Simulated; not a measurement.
# The band structure of F-SiSi-F chair monolayer

F-SiSi-F chair monolayer, with a = 3.922 Å in the plane. These bands were calculated with the r²SCAN functional (a plane-wave cutoff of 500 eV and 18 × 18 × 1 k-points). Zero is the top of the valence band.

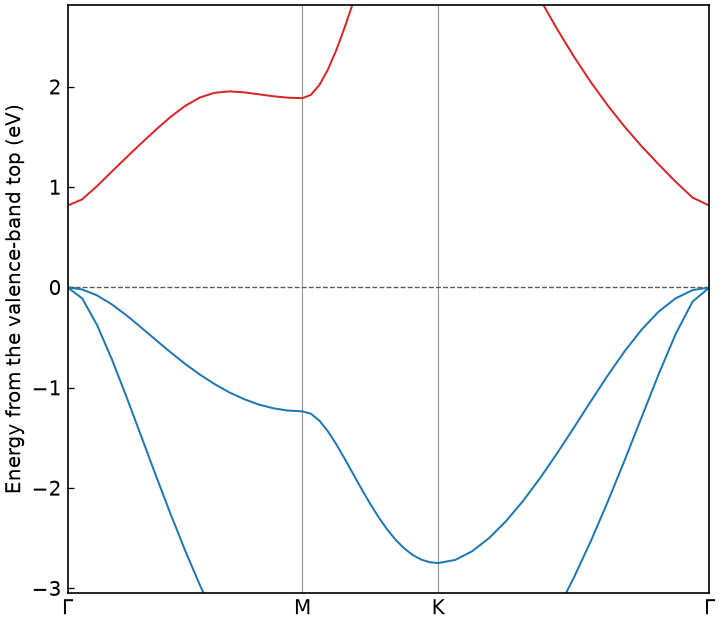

Both band edges lie at Γ on this path. The smallest gap on the path, 0.82 eV, is a vertical one to within 0.01 eV.

| point | highest filled (eV) | lowest empty (eV) | difference (eV) |
| --- | --- | --- | --- |
| Γ | 0.00 | 0.82 | 0.82 |
| M | −1.24 | 1.89 | 3.12 |
| K | −2.75 | 4.84 | 7.59 |

Some of these levels lie outside the frame of the plot.

Measured cost: 25 s on 4 threads of Intel Xeon Platinum 8488C (Sapphire Rapids), shared host (SCF, bands and DOS, r2SCAN-D4, SiF, 4 atoms, k-mesh 18×18×1, cutoff 500 eV).
